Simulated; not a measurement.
# Ionisation energy of 1T-ZnBr₂ under Hf₂CO₂ MXene

1T-ZnBr₂ under Hf₂CO₂ MXene between vacuum on both sides (PBE-D3(BJ), 18 × 18 k-points in the plane). The curve is the electrostatic potential energy of an electron, averaged over planes parallel to the surface; zero is the valence edge.

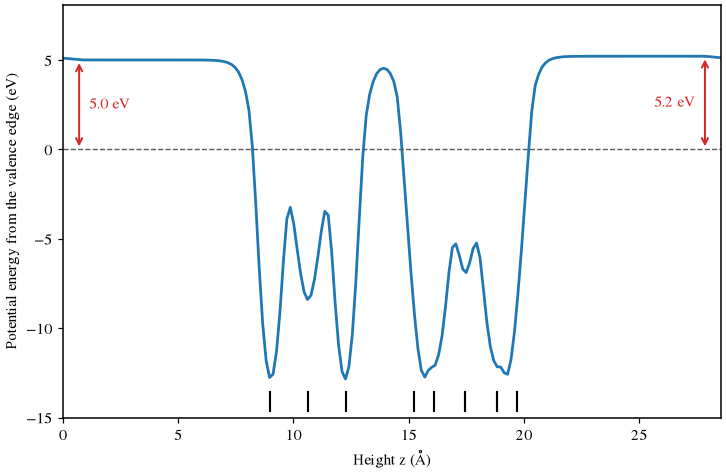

Away from the layers the potential is flat, and its height above the valence edge is the ionisation energy: 5.2 eV on the upper face and 5.0 eV on the lower one. The difference of 0.2 eV is the step that the slab's dipole makes between its two sides. The ticks at the foot mark the eight atomic layers, 10.7 Å from the first to the last. Near the atoms the curve depends on how their cores are smoothed; only its flat parts count here. PBE puts the valence edge too high as a rule, so measured ionisation energies tend to be larger. Both sheets share one cell in the plane, so at least one of them is strained.

Values given without a source come from calculations.

The run (SCF, bands and DOS, PBE-D3(BJ), Hf2ZnCBr2O2, 8 atoms, k-mesh 18×18×1, cutoff 420 eV) took 50 s on 4 threads of Arm Neoverse V1, shared host.
